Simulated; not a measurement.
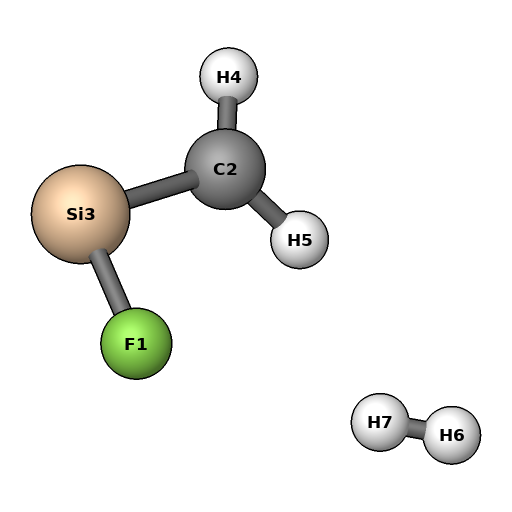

The questions are on Mulliken charges. The species is neutral and a spin doublet. The geometry was computed by an optimisation with PBE0-D4/def2-TZVP. No frequency run is at hand to confirm it as a minimum. Properties computed with UKS PBE0-D4/def2-TZVP.

Which atom carries the highest charge (most positive or least negative)?

Si3 (0.37 e).

And the lowest?

C2 (−0.36 e).

Give the Mulliken charges atom by atom.

```json
{"atom": "F1", "value (e)": "−0.30"}
{"atom": "C2", "value (e)": "−0.36"}
{"atom": "Si3", "value (e)": "0.37"}
{"atom": "H4", "value (e)": "0.15"}
{"atom": "H5", "value (e)": "0.15"}
{"atom": "H6", "value (e)": "−0.02"}
{"atom": "H7", "value (e)": "0.01"}
```

Mulliken values depend strongly on the basis set and can even reverse the polarity of a bond.

Cost: the PBE0-D4/def2-TZVP run behind this (7 atoms in its input) needed 46 s (wall time) on 2 threads of Arm Neoverse V1. The host was shared, so the time is rough. The program was a development build.
